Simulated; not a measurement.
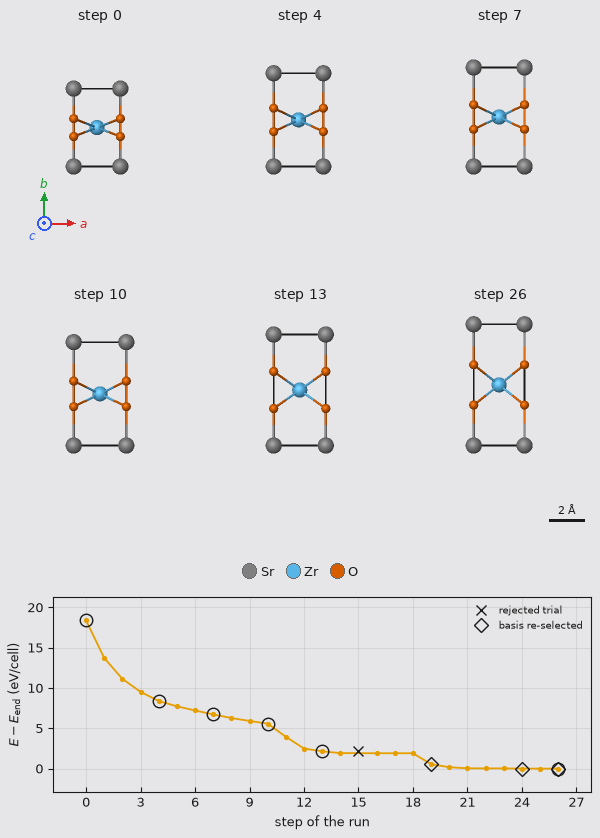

Frames of a relaxation of a crystal of SrZrO$_{2}$ (a generated structure, set up in Pmmm) (coarse preliminary run), marked on the history of the run. A ball-and-stick model of the cell of the calculation, seen along the c axis.

All numbers below come from DFT PBE, scalar-relativistic, plane waves, PAW. (plane-wave cutoff 420 eV; k-point mesh 6 × 4 × 4; occupations gaussian; smearing width 0.1 eV; no spin polarisation; cell and atoms relaxed; force threshold 0.04 eV/Å; at most 70 steps)

Q: Describe the path.

A: Over 22 accepted moves (26 points after the start) the energy falls by 18.380 eV per cell of the calculation. The largest force component goes from 20 to 0.0044 eV/Å. Pressure: 80.12 GPa at the start and 0.07 GPa at the end. The line search rejected the trial step at point 15 of the run, counted from 0. The SCF was repeated 3 times at an unchanged geometry on a basis and grid sized afresh for the cell, which shifted the energy by 1.360 eV per cell of the calculation at most. The largest moves relative to the cell, 0.36 Å, are those of O atoms. Zr and Sr stay in place. Cell: a 2.713 → 2.955 Å (+8.9 %), b 4.534 → 7.052 Å (+55.5 %), c 5.739 → 2.960 Å (−48.4 %). Volume −12.6 %. Among the contacts that change: Zr–Zr 5.739 → 2.960 Å, Sr–Sr 5.739 → 2.960 Å, O–O 1.039 → 2.342 Å, O–Zr 3.216 → 2.397 Å. Near contacts open, among them: O–O (1.04 → 2.34 Å). The space group (tolerance 0.01 Å) goes from Pmmm (No. 47) to P4/mmm (No. 123). Energy changes below include the shifts from bases selected anew. From step 0 to 4: O atoms move most (0.06 Å), volume +18.7 %, energy −9.989 eV per cell of the calculation. From step 4 to 7: volume −8.2 %, energy −1.667 eV per cell of the calculation. From step 7 to 10: volume −12.4 %, energy −1.143 eV per cell of the calculation. From step 10 to 13: O atoms move most (0.28 Å), volume −18.0 %, energy −3.436 eV per cell of the calculation. From step 13 to 26: volume +11.7 %, energy −2.145 eV per cell of the calculation.

Limits of the set-up: the k-point mesh may be coarse for a cell with partly filled bands.

Cost: the PBE cell relaxation behind this (4 atoms in its input) took 1.7 min of wall time on one thread of Arm Neoverse V1, with a peak memory of 0.37 GiB. The command was `dft run input.yaml --threads 1 --pin off --max-ram 2560MiB --backend cpu --events-out ev --progress --plain --runs-dir out`. The host was shared with other jobs. The program was a development build.
